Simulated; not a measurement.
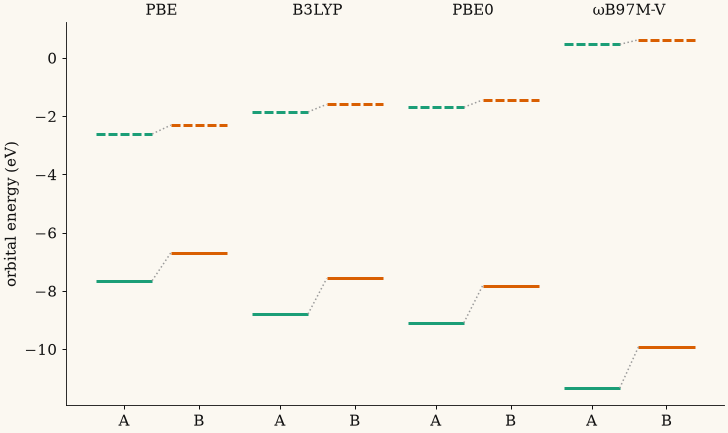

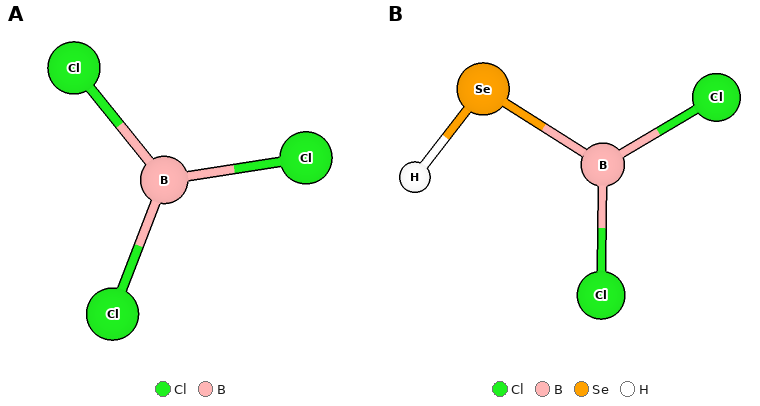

One change: A, BCl₃ (SMILES ClB(Cl)Cl), becomes B, BHSeCl₂ (SMILES ClB(Cl)[SeH]). Cl on B is replaced by SeH. HOMO (solid) and LUMO (dashed) computed in def2-TZVPP at PBE0-D4/def2-TZVP geometries, both minima by their frequencies, gas phase. Empty levels above zero depend strongly on the basis.

What does the change do to HOMO and LUMO?

PBE: the HOMO rises by 0.96 eV, the LUMO rises by 0.30 eV, and the separation goes from 5.04 to 4.38 eV. B3LYP: the HOMO rises by 1.22 eV, the LUMO rises by 0.26 eV, and the separation goes from 6.94 to 5.98 eV. PBE0: the HOMO rises by 1.27 eV, the LUMO rises by 0.25 eV, and the separation goes from 7.40 to 6.38 eV. ωB97M-V: the HOMO rises by 1.41 eV, the LUMO rises by 0.16 eV, and the separation goes from 11.80 to 10.55 eV.

Do the functionals agree on the effect?

They agree on the direction for both levels; the HOMO shift lies between 0.96 and 1.41 eV and the LUMO shift between 0.16 and 0.30 eV, while the separations themselves differ by up to 6.8 eV between functionals.
